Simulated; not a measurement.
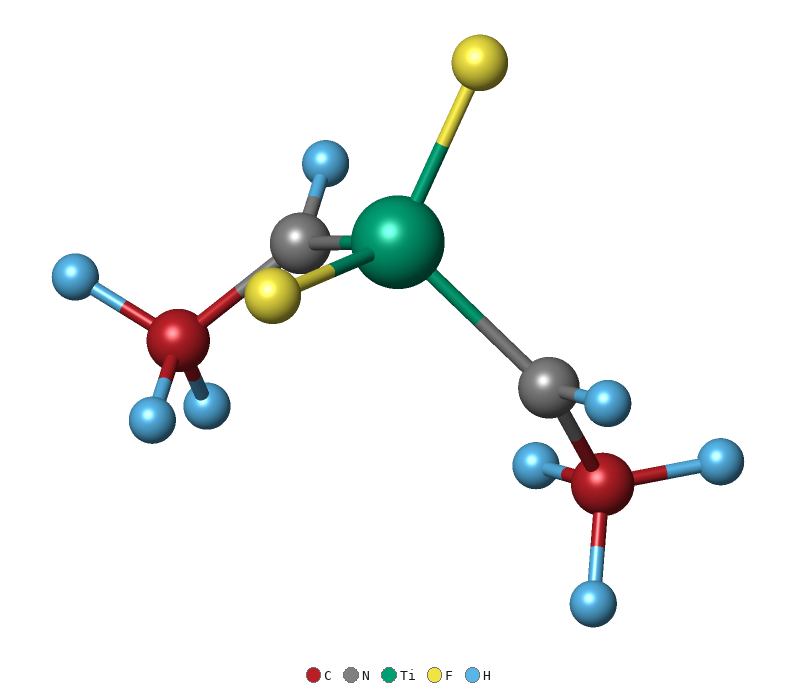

Charge 0, singlet. Harmonic vibrations computed with RKS PBE0-D4/def2-TZVP at a stationary point of the same level.

Question: Is this a minimum or a saddle point?

Answer: A minimum: no imaginary frequency, and the lowest mode lies at 53 cm⁻¹.

Question: How many vibrational modes are there, and where do they lie?

Answer: 39 modes: 53, 57, 100, 117, 126, 159, 177, 193, 211, 250, 281, 475, 503, 600, 663, 717, 753, 1043, 1052, 1119, 1122, 1128, 1154, 1359, 1378, 1445, 1454, 1480, 1486, 1500, 1504, 3009, 3017, 3057, 3073, 3114, 3127, 3520, 3561 cm⁻¹.

Run time: the PBE0-D4/def2-TZVP vibrational analysis behind this took 1.9 min (wall time) on one NVIDIA H100 GPU, with 2 threads (processor not recorded). Shared GPU; development build.
